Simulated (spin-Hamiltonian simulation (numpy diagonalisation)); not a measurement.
# χT and magnetisation of V³⁺

Computed from a spin Hamiltonian for V³⁺ in a powder, as isolated centres without exchange between them. Spin S = 1; g = 1.9272, 1.9359 and 1.9429 along x, y and z; no zero-field splitting. χ is taken as moment over field at 0.5 T.

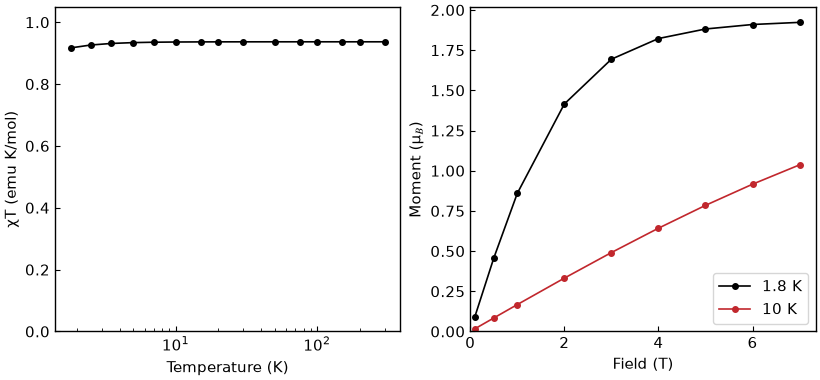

At 300 K χT is 0.937 emu K/mol, an effective moment of 2.74 μ_B. Free spins with S = 1 and these g values give the same: N_A μ_B² g² S(S + 1)/3k_B = 0.937. On cooling to 1.8 K it falls by 2.1 %. The field of 0.5 T used here begins to saturate the spins at such temperatures, which accounts for it. At 1.8 K and 7 T the moment is 1.92 μ_B, close to the saturation value g S = 1.94 μ_B.
